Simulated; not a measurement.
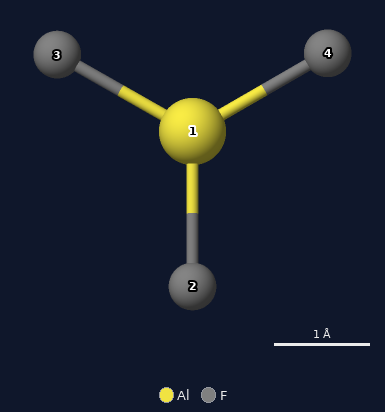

**Figure 1.** The structure as given in the input (ball-and-stick view, seen on its broad side; atoms are numbered from 1 in the order of the input). Sticks mark near contacts.

**Run report: AlF₃, molecular dynamics (part 1 of 3)**

AlF₃, computed with RKS r2SCAN-D4/def2-SVP.

It belongs to a series of runs on one base structure; here: dynamics from the start. Figures and captions count atoms from 1; the log counts them from 0 in places.

### The program's output
```
Engine: dft, aarch64-unknown-linux-gnu
Functional definition: r2SCAN
  parameter k0 = 0.174
  parameter k1 = 0.065
  parameter a1 = 4.9479
  exchange = r2scan_x(k0 = k0, k1 = k1, a1 = a1)
  correlation = r2scan_c
637 factors; their error is unknown
mean field evaluation 1: about -14735.3498 eV, gradient 5.9e1 eV
mean field evaluation 2: about -14722.5919 eV, gradient 1.1e2 eV
mean field evaluation 4: about -14740.7262 eV, gradient 6.0e-1 eV
mean field evaluation 8: about -14740.6869 eV, gradient 2.3e-2 eV
mean field -14740.68689869 eV, -541.7102519305 hartree, gradient 3.1e-5 eV, S^2 0.000000; 0 other end points of the search recorded, 0 dependent functions left out
the calculation of the forces begins
reference -14740.68691045 eV, -541.7102523627 hartree; 20, 20 occupied and 40, 40 virtual orbitals, 637 factors
md step     0: t =     0.00 fs  T =   200.0 K  F+E_penalty+E_count = -14740.69871989 eV  E_kin = 0.051704 eV  conserved = -14740.64701589 eV  (22 SCF iters)
these checks for a lower state are left out or cut short: starts, cluster_reference, orbital_swaps, neighbouring_geometries, increment
637 factors; their error is unknown
mean field evaluation 16: about -14740.6866 eV, gradient 4.6e-2 eV
mean field -14740.68663655 eV, -541.7102422969 hartree, gradient 5.3e-5 eV, S^2 0.000000; 0 other end points of the search recorded, 0 dependent functions left out
the calculation of the forces begins
reference -14740.68664831 eV, -541.7102427292 hartree; 20, 20 occupied and 40, 40 virtual orbitals, 637 factors
md step     1: t =     1.00 fs  T =   199.0 K  F+E_penalty+E_count = -14740.69845918 eV  E_kin = 0.051444 eV  conserved = -14740.64701475 eV  (22 SCF iters)
[... from here on the SCF iterations and repeated set-up lines of each step are left out, up to the last step ...]
md step     2: t =     2.00 fs  T =   196.0 K  F+E_penalty+E_count = -14740.69768870 eV  E_kin = 0.050677 eV  conserved = -14740.64701141 eV  (22 SCF iters)
md step     3: t =     3.00 fs  T =   191.3 K  F+E_penalty+E_count = -14740.69646148 eV  E_kin = 0.049455 eV  conserved = -14740.64700621 eV  (23 SCF iters)
md step     4: t =     4.00 fs  T =   185.1 K  F+E_penalty+E_count = -14740.69485996 eV  E_kin = 0.047860 eV  conserved = -14740.64699974 eV  (23 SCF iters)
md step     5: t =     5.00 fs  T =   177.9 K  F+E_penalty+E_count = -14740.69298647 eV  E_kin = 0.045994 eV  conserved = -14740.64699279 eV  (23 SCF iters)
md step     6: t =     6.00 fs  T =   170.1 K  F+E_penalty+E_count = -14740.69095093 eV  E_kin = 0.043965 eV  conserved = -14740.64698620 eV  (23 SCF iters)
md step     7: t =     7.00 fs  T =   162.0 K  F+E_penalty+E_count = -14740.68885758 eV  E_kin = 0.041878 eV  conserved = -14740.64698076 eV  (23 SCF iters)
md step     8: t =     8.00 fs  T =   154.0 K  F+E_penalty+E_count = -14740.68679251 eV  E_kin = 0.039817 eV  conserved = -14740.64697707 eV  (23 SCF iters)
md step     9: t =     9.00 fs  T =   146.4 K  F+E_penalty+E_count = -14740.68481397 eV  E_kin = 0.037841 eV  conserved = -14740.64697550 eV  (23 SCF iters)
md step    10: t =    10.00 fs  T =   139.2 K  F+E_penalty+E_count = -14740.68294688 eV  E_kin = 0.035974 eV  conserved = -14740.64697606 eV  (23 SCF iters)
md step    11: t =    11.00 fs  T =   132.3 K  F+E_penalty+E_count = -14740.68118251 eV  E_kin = 0.034208 eV  conserved = -14740.64697845 eV  (23 SCF iters)
md step    12: t =    12.00 fs  T =   125.7 K  F+E_penalty+E_count = -14740.67948320 eV  E_kin = 0.032507 eV  conserved = -14740.64698210 eV  (23 SCF iters)
md step    13: t =    13.00 fs  T =   119.2 K  F+E_penalty+E_count = -14740.67779145 eV  E_kin = 0.030812 eV  conserved = -14740.64698625 eV  (23 SCF iters)
md step    14: t =    14.00 fs  T =   112.4 K  F+E_penalty+E_count = -14740.67604176 eV  E_kin = 0.029060 eV  conserved = -14740.64699009 eV  (22 SCF iters)
md step    15: t =    15.00 fs  T =   105.2 K  F+E_penalty+E_count = -14740.67417337 eV  E_kin = 0.027191 eV  conserved = -14740.64699288 eV  (22 SCF iters)
md step    16: t =    16.00 fs  T =    97.3 K  F+E_penalty+E_count = -14740.67214199 eV  E_kin = 0.025160 eV  conserved = -14740.64699406 eV  (23 SCF iters)
md step    17: t =    17.00 fs  T =    88.8 K  F+E_penalty+E_count = -14740.66992861 eV  E_kin = 0.022950 eV  conserved = -14740.64699333 eV  (23 SCF iters)
md step    18: t =    18.00 fs  T =    79.6 K  F+E_penalty+E_count = -14740.66754443 eV  E_kin = 0.020570 eV  conserved = -14740.64699067 eV  (23 SCF iters)
md step    19: t =    19.00 fs  T =    69.9 K  F+E_penalty+E_count = -14740.66503118 eV  E_kin = 0.018064 eV  conserved = -14740.64698634 eV  (23 SCF iters)
md step    20: t =    20.00 fs  T =    59.9 K  F+E_penalty+E_count = -14740.66245715 eV  E_kin = 0.015497 eV  conserved = -14740.64698082 eV  (24 SCF iters)
md step    21: t =    21.00 fs  T =    50.1 K  F+E_penalty+E_count = -14740.65990955 eV  E_kin = 0.012958 eV  conserved = -14740.64697475 eV  (21 SCF iters)
md step    22: t =    22.00 fs  T =    40.8 K  F+E_penalty+E_count = -14740.65748443 eV  E_kin = 0.010541 eV  conserved = -14740.64696882 eV  (22 SCF iters)
md step    23: t =    23.00 fs  T =    32.3 K  F+E_penalty+E_count = -14740.65527582 eV  E_kin = 0.008339 eV  conserved = -14740.64696367 eV  (22 SCF iters)
md step    24: t =    24.00 fs  T =    24.9 K  F+E_penalty+E_count = -14740.65336538 eV  E_kin = 0.006434 eV  conserved = -14740.64695983 eV  (21 SCF iters)
md step    25: t =    25.00 fs  T =    18.9 K  F+E_penalty+E_count = -14740.65181419 eV  E_kin = 0.004886 eV  conserved = -14740.64695763 eV  (21 SCF iters)
md step    26: t =    26.00 fs  T =    14.4 K  F+E_penalty+E_count = -14740.65065739 eV  E_kin = 0.003730 eV  conserved = -14740.64695718 eV  (18 SCF iters)
md step    27: t =    27.00 fs  T =    11.5 K  F+E_penalty+E_count = -14740.64990237 eV  E_kin = 0.002975 eV  conserved = -14740.64695836 eV  (18 SCF iters)
md step    28: t =    28.00 fs  T =    10.1 K  F+E_penalty+E_count = -14740.64953045 eV  E_kin = 0.002601 eV  conserved = -14740.64696089 eV  (18 SCF iters)
md step    29: t =    29.00 fs  T =     9.9 K  F+E_penalty+E_count = -14740.64950168 eV  E_kin = 0.002570 eV  conserved = -14740.64696429 eV  (21 SCF iters)
md step    30: t =    30.00 fs  T =    10.9 K  F+E_penalty+E_count = -14740.64976196 eV  E_kin = 0.002827 eV  conserved = -14740.64696806 eV  (21 SCF iters)
md step    31: t =    31.00 fs  T =    12.8 K  F+E_penalty+E_count = -14740.65025142 eV  E_kin = 0.003314 eV  conserved = -14740.64697165 eV  (20 SCF iters)
md step    32: t =    32.00 fs  T =    15.4 K  F+E_penalty+E_count = -14740.65091303 eV  E_kin = 0.003974 eV  conserved = -14740.64697458 eV  (20 SCF iters)
md step    33: t =    33.00 fs  T =    18.4 K  F+E_penalty+E_count = -14740.65170026 eV  E_kin = 0.004761 eV  conserved = -14740.64697648 eV  (20 SCF iters)
md step    34: t =    34.00 fs  T =    21.8 K  F+E_penalty+E_count = -14740.65258285 eV  E_kin = 0.005645 eV  conserved = -14740.64697716 eV  (20 SCF iters)
md step    35: t =    35.00 fs  T =    25.6 K  F+E_penalty+E_count = -14740.65355001 eV  E_kin = 0.006616 eV  conserved = -14740.64697660 eV  (20 SCF iters)
md step    36: t =    36.00 fs  T =    29.7 K  F+E_penalty+E_count = -14740.65461062 eV  E_kin = 0.007681 eV  conserved = -14740.64697499 eV  (20 SCF iters)
md step    37: t =    37.00 fs  T =    34.3 K  F+E_penalty+E_count = -14740.65579030 eV  E_kin = 0.008867 eV  conserved = -14740.64697267 eV  (21 SCF iters)
md step    38: t =    38.00 fs  T =    39.5 K  F+E_penalty+E_count = -14740.65712585 eV  E_kin = 0.010210 eV  conserved = -14740.64697011 eV  (21 SCF iters)
md step    39: t =    39.00 fs  T =    45.4 K  F+E_penalty+E_count = -14740.65865771 eV  E_kin = 0.011749 eV  conserved = -14740.64696786 eV  (22 SCF iters)
md step    40: t =    40.00 fs  T =    52.3 K  F+E_penalty+E_count = -14740.66042134 eV  E_kin = 0.013521 eV  conserved = -14740.64696644 eV  (21 SCF iters)
md step    41: t =    41.00 fs  T =    60.1 K  F+E_penalty+E_count = -14740.66243889 eV  E_kin = 0.015546 eV  conserved = -14740.64696628 eV  (23 SCF iters)
md step    42: t =    42.00 fs  T =    69.0 K  F+E_penalty+E_count = -14740.66471229 eV  E_kin = 0.017827 eV  conserved = -14740.64696766 eV  (23 SCF iters)
md step    43: t =    43.00 fs  T =    78.7 K  F+E_penalty+E_count = -14740.66721887 eV  E_kin = 0.020341 eV  conserved = -14740.64697065 eV  (23 SCF iters)
md step    44: t =    44.00 fs  T =    89.1 K  F+E_penalty+E_count = -14740.66991033 eV  E_kin = 0.023041 eV  conserved = -14740.64697509 eV  (23 SCF iters)
md step    45: t =    45.00 fs  T =   100.0 K  F+E_penalty+E_count = -14740.67271533 eV  E_kin = 0.025855 eV  conserved = -14740.64698060 eV  (23 SCF iters)
md step    46: t =    46.00 fs  T =   111.0 K  F+E_penalty+E_count = -14740.67554560 eV  E_kin = 0.028695 eV  conserved = -14740.64698662 eV  (23 SCF iters)
md step    47: t =    47.00 fs  T =   121.7 K  F+E_penalty+E_count = -14740.67830471 eV  E_kin = 0.031467 eV  conserved = -14740.64699249 eV  (22 SCF iters)
md step    48: t =    48.00 fs  T =   131.8 K  F+E_penalty+E_count = -14740.68089851 eV  E_kin = 0.034076 eV  conserved = -14740.64699755 eV  (22 SCF iters)
md step    49: t =    49.00 fs  T =   141.0 K  F+E_penalty+E_count = -14740.68324559 eV  E_kin = 0.036441 eV  conserved = -14740.64700123 eV  (23 SCF iters)
md step    50: t =    50.00 fs  T =   148.9 K  F+E_penalty+E_count = -14740.68528635 eV  E_kin = 0.038503 eV  conserved = -14740.64700314 eV  (23 SCF iters)
md step    51: t =    51.00 fs  T =   155.6 K  F+E_penalty+E_count = -14740.68698930 eV  E_kin = 0.040231 eV  conserved = -14740.64700312 eV  (23 SCF iters)
md step    52: t =    52.00 fs  T =   161.0 K  F+E_penalty+E_count = -14740.68835353 eV  E_kin = 0.041624 eV  conserved = -14740.64700127 eV  (23 SCF iters)
md step    53: t =    53.00 fs  T =   165.2 K  F+E_penalty+E_count = -14740.68940703 eV  E_kin = 0.042708 eV  conserved = -14740.64699798 eV  (23 SCF iters)
md step    54: t =    54.00 fs  T =   168.4 K  F+E_penalty+E_count = -14740.69020081 eV  E_kin = 0.043534 eV  conserved = -14740.64699381 eV  (23 SCF iters)
md step    55: t =    55.00 fs  T =   170.8 K  F+E_penalty+E_count = -14740.69079982 eV  E_kin = 0.044166 eV  conserved = -14740.64698947 eV  (23 SCF iters)
md step    56: t =    56.00 fs  T =   172.8 K  F+E_penalty+E_count = -14740.69127189 eV  E_kin = 0.044671 eV  conserved = -14740.64698569 eV  (23 SCF iters)
md step    57: t =    57.00 fs  T =   174.5 K  F+E_penalty+E_count = -14740.69167633 eV  E_kin = 0.045107 eV  conserved = -14740.64698310 eV  (23 SCF iters)
md step    58: t =    58.00 fs  T =   176.1 K  F+E_penalty+E_count = -14740.69205394 eV  E_kin = 0.045516 eV  conserved = -14740.64698214 eV  (22 SCF iters)
md step    59: t =    59.00 fs  T =   177.6 K  F+E_penalty+E_count = -14740.69242002 eV  E_kin = 0.045911 eV  conserved = -14740.64698300 eV  (23 SCF iters)
md step    60: t =    60.00 fs  T =   179.0 K  F+E_penalty+E_count = -14740.69276135 eV  E_kin = 0.046281 eV  conserved = -14740.64698557 eV  (23 SCF iters)
md step    61: t =    61.00 fs  T =   180.2 K  F+E_penalty+E_count = -14740.69303763 eV  E_kin = 0.046584 eV  conserved = -14740.64698951 eV  (23 SCF iters)
md step    62: t =    62.00 fs  T =   180.9 K  F+E_penalty+E_count = -14740.69318720 eV  E_kin = 0.046760 eV  conserved = -14740.64699422 eV  (23 SCF iters)
md step    63: t =    63.00 fs  T =   180.8 K  F+E_penalty+E_count = -14740.69313595 eV  E_kin = 0.046736 eV  conserved = -14740.64699902 eV  (23 SCF iters)
md step    64: t =    64.00 fs  T =   179.6 K  F+E_penalty+E_count = -14740.69280842 eV  E_kin = 0.046435 eV  conserved = -14740.64700319 eV  (23 SCF iters)
md step    65: t =    65.00 fs  T =   177.1 K  F+E_penalty+E_count = -14740.69213905 eV  E_kin = 0.045794 eV  conserved = -14740.64700608 eV  (23 SCF iters)
md step    66: t =    66.00 fs  T =   173.2 K  F+E_penalty+E_count = -14740.69108239 eV  E_kin = 0.044767 eV  conserved = -14740.64700722 eV  (22 SCF iters)
md step    67: t =    67.00 fs  T =   167.6 K  F+E_penalty+E_count = -14740.68962062 eV  E_kin = 0.043336 eV  conserved = -14740.64700635 eV  (23 SCF iters)
md step    68: t =    68.00 fs  T =   160.6 K  F+E_penalty+E_count = -14740.68776756 eV  E_kin = 0.041515 eV  conserved = -14740.64700349 eV  (23 SCF iters)
md step    69: t =    69.00 fs  T =   152.2 K  F+E_penalty+E_count = -14740.68556869 eV  E_kin = 0.039349 eV  conserved = -14740.64699889 eV  (23 SCF iters)
md step    70: t =    70.00 fs  T =   142.8 K  F+E_penalty+E_count = -14740.68309719 eV  E_kin = 0.036910 eV  conserved = -14740.64699300 eV  (22 SCF iters)
md step    71: t =    71.00 fs  T =   132.6 K  F+E_penalty+E_count = -14740.68044674 eV  E_kin = 0.034291 eV  conserved = -14740.64698641 eV  (23 SCF iters)
md step    72: t =    72.00 fs  T =   122.2 K  F+E_penalty+E_count = -14740.67772210 eV  E_kin = 0.031597 eV  conserved = -14740.64697980 eV  (22 SCF iters)
md step    73: t =    73.00 fs  T =   111.9 K  F+E_penalty+E_count = -14740.67502868 eV  E_kin = 0.028931 eV  conserved = -14740.64697379 eV  (23 SCF iters)
md step    74: t =    74.00 fs  T =   102.1 K  F+E_penalty+E_count = -14740.67246239 eV  E_kin = 0.026390 eV  conserved = -14740.64696892 eV  (23 SCF iters)
md step    75: t =    75.00 fs  T =    93.0 K  F+E_penalty+E_count = -14740.67010095 eV  E_kin = 0.024050 eV  conserved = -14740.64696559 eV  (23 SCF iters)
md step    76: t =    76.00 fs  T =    85.0 K  F+E_penalty+E_count = -14740.66799772 eV  E_kin = 0.021966 eV  conserved = -14740.64696399 eV  (22 SCF iters)
md step    77: t =    77.00 fs  T =    78.0 K  F+E_penalty+E_count = -14740.66617856 eV  E_kin = 0.020163 eV  conserved = -14740.64696410 eV  (23 SCF iters)
md step    78: t =    78.00 fs  T =    72.1 K  F+E_penalty+E_count = -14740.66464194 eV  E_kin = 0.018639 eV  conserved = -14740.64696572 eV  (23 SCF iters)
md step    79: t =    79.00 fs  T =    67.2 K  F+E_penalty+E_count = -14740.66336224 eV  E_kin = 0.017371 eV  conserved = -14740.64696848 eV  (23 SCF iters)
md step    80: t =    80.00 fs  T =    63.1 K  F+E_penalty+E_count = -14740.66229555 eV  E_kin = 0.016315 eV  conserved = -14740.64697191 eV  (24 SCF iters)
md step    81: t =    81.00 fs  T =    59.6 K  F+E_penalty+E_count = -14740.66138735 eV  E_kin = 0.015416 eV  conserved = -14740.64697546 eV  (24 SCF iters)
md step    82: t =    82.00 fs  T =    56.5 K  F+E_penalty+E_count = -14740.66058091 eV  E_kin = 0.014619 eV  conserved = -14740.64697862 eV  (24 SCF iters)
md step    83: t =    83.00 fs  T =    53.7 K  F+E_penalty+E_count = -14740.65982564 eV  E_kin = 0.013874 eV  conserved = -14740.64698095 eV  (23 SCF iters)
md step    84: t =    84.00 fs  T =    50.8 K  F+E_penalty+E_count = -14740.65908424 eV  E_kin = 0.013143 eV  conserved = -14740.64698212 eV  (24 SCF iters)
md step    85: t =    85.00 fs  T =    48.0 K  F+E_penalty+E_count = -14740.65833786 eV  E_kin = 0.012408 eV  conserved = -14740.64698196 eV  (24 SCF iters)
md step    86: t =    86.00 fs  T =    45.1 K  F+E_penalty+E_count = -14740.65758874 eV  E_kin = 0.011671 eV  conserved = -14740.64698049 eV  (24 SCF iters)
md step    87: t =    87.00 fs  T =    42.4 K  F+E_penalty+E_count = -14740.65686009 eV  E_kin = 0.010955 eV  conserved = -14740.64697789 eV  (21 SCF iters)
md step    88: t =    88.00 fs  T =    39.8 K  F+E_penalty+E_count = -14740.65619305 eV  E_kin = 0.010302 eV  conserved = -14740.64697451 eV  (21 SCF iters)
md step    89: t =    89.00 fs  T =    37.8 K  F+E_penalty+E_count = -14740.65564124 eV  E_kin = 0.009763 eV  conserved = -14740.64697080 eV  (21 SCF iters)
md step    90: t =    90.00 fs  T =    36.4 K  F+E_penalty+E_count = -14740.65526348 eV  E_kin = 0.009398 eV  conserved = -14740.64696727 eV  (21 SCF iters)
md step    91: t =    91.00 fs  T =    35.8 K  F+E_penalty+E_count = -14740.65511559 eV  E_kin = 0.009262 eV  conserved = -14740.64696444 eV  (21 SCF iters)
md step    92: t =    92.00 fs  T =    36.4 K  F+E_penalty+E_count = -14740.65524233 eV  E_kin = 0.009400 eV  conserved = -14740.64696273 eV  (21 SCF iters)
md step    93: t =    93.00 fs  T =    38.1 K  F+E_penalty+E_count = -14740.65567067 eV  E_kin = 0.009839 eV  conserved = -14740.64696243 eV  (21 SCF iters)
md step    94: t =    94.00 fs  T =    40.9 K  F+E_penalty+E_count = -14740.65640530 eV  E_kin = 0.010583 eV  conserved = -14740.64696361 eV  (21 SCF iters)
md step    95: t =    95.00 fs  T =    44.9 K  F+E_penalty+E_count = -14740.65742718 eV  E_kin = 0.011614 eV  conserved = -14740.64696618 eV  (21 SCF iters)
md step    96: t =    96.00 fs  T =    49.9 K  F+E_penalty+E_count = -14740.65869544 eV  E_kin = 0.012892 eV  conserved = -14740.64696981 eV  (21 SCF iters)
md step    97: t =    97.00 fs  T =    55.5 K  F+E_penalty+E_count = -14740.66015234 eV  E_kin = 0.014360 eV  conserved = -14740.64697404 eV  (24 SCF iters)
md step    98: t =    98.00 fs  T =    61.7 K  F+E_penalty+E_count = -14740.66173076 eV  E_kin = 0.015951 eV  conserved = -14740.64697830 eV  (24 SCF iters)
md step    99: t =    99.00 fs  T =    68.1 K  F+E_penalty+E_count = -14740.66336288 eV  E_kin = 0.017598 eV  conserved = -14740.64698204 eV  (23 SCF iters)
md step   100: t =   100.00 fs  T =    74.4 K  F+E_penalty+E_count = -14740.66498903 eV  E_kin = 0.019242 eV  conserved = -14740.64698481 eV  (22 SCF iters)
md step   101: t =   101.00 fs  T =    80.6 K  F+E_penalty+E_count = -14740.66656489 eV  E_kin = 0.020840 eV  conserved = -14740.64698631 eV  (23 SCF iters)
md step   102: t =   102.00 fs  T =    86.5 K  F+E_penalty+E_count = -14740.66806622 eV  E_kin = 0.022366 eV  conserved = -14740.64698646 eV  (23 SCF iters)
md step   103: t =   103.00 fs  T =    92.1 K  F+E_penalty+E_count = -14740.66949009 eV  E_kin = 0.023819 eV  conserved = -14740.64698541 eV  (23 SCF iters)
md step   104: t =   104.00 fs  T =    97.5 K  F+E_penalty+E_count = -14740.67085247 eV  E_kin = 0.025212 eV  conserved = -14740.64698354 eV  (23 SCF iters)
md step   105: t =   105.00 fs  T =   102.8 K  F+E_penalty+E_count = -14740.67218252 eV  E_kin = 0.026576 eV  conserved = -14740.64698135 eV  (22 SCF iters)
md step   106: t =   106.00 fs  T =   108.1 K  F+E_penalty+E_count = -14740.67351458 eV  E_kin = 0.027943 eV  conserved = -14740.64697941 eV  (23 SCF iters)
md step   107: t =   107.00 fs  T =   113.5 K  F+E_penalty+E_count = -14740.67487925 eV  E_kin = 0.029344 eV  conserved = -14740.64697826 eV  (22 SCF iters)
md step   108: t =   108.00 fs  T =   119.1 K  F+E_penalty+E_count = -14740.67629496 eV  E_kin = 0.030797 eV  conserved = -14740.64697829 eV  (23 SCF iters)
md step   109: t =   109.00 fs  T =   124.9 K  F+E_penalty+E_count = -14740.67776164 eV  E_kin = 0.032301 eV  conserved = -14740.64697971 eV  (23 SCF iters)
md step   110: t =   110.00 fs  T =   130.9 K  F+E_penalty+E_count = -14740.67925733 eV  E_kin = 0.033836 eV  conserved = -14740.64698249 eV  (23 SCF iters)
md step   111: t =   111.00 fs  T =   136.8 K  F+E_penalty+E_count = -14740.68073856 eV  E_kin = 0.035357 eV  conserved = -14740.64698639 eV  (23 SCF iters)
md step   112: t =   112.00 fs  T =   142.4 K  F+E_penalty+E_count = -14740.68214425 eV  E_kin = 0.036804 eV  conserved = -14740.64699095 eV  (23 SCF iters)
md step   113: t =   113.00 fs  T =   147.4 K  F+E_penalty+E_count = -14740.68340264 eV  E_kin = 0.038105 eV  conserved = -14740.64699562 eV  (23 SCF iters)
md step   114: t =   114.00 fs  T =   151.6 K  F+E_penalty+E_count = -14740.68444013 eV  E_kin = 0.039188 eV  conserved = -14740.64699980 eV  (23 SCF iters)
md step   115: t =   115.00 fs  T =   154.7 K  F+E_penalty+E_count = -14740.68519067 eV  E_kin = 0.039986 eV  conserved = -14740.64700293 eV  (23 SCF iters)
md step   116: t =   116.00 fs  T =   156.5 K  F+E_penalty+E_count = -14740.68560441 eV  E_kin = 0.040451 eV  conserved = -14740.64700461 eV  (23 SCF iters)
md step   117: t =   117.00 fs  T =   156.9 K  F+E_penalty+E_count = -14740.68565456 eV  E_kin = 0.040553 eV  conserved = -14740.64700456 eV  (23 SCF iters)
md step   118: t =   118.00 fs  T =   155.9 K  F+E_penalty+E_count = -14740.68534130 eV  E_kin = 0.040294 eV  conserved = -14740.64700276 eV  (22 SCF iters)
md step   119: t =   119.00 fs  T =   153.6 K  F+E_penalty+E_count = -14740.68469274 eV  E_kin = 0.039702 eV  conserved = -14740.64699935 eV  (23 SCF iters)
```

The r2SCAN-D4/def2-SVP dynamics run behind this (4 atoms in its input) took 11 min (wall time) on one thread of Arm Neoverse V1, with a peak memory of 0.11 GiB. Launch command: `dft run input.yaml --threads 1 --pin off --max-ram 2048MiB --backend cpu --events-out ev --progress --plain --runs-dir out`. The host was shared, and the program was a development build.
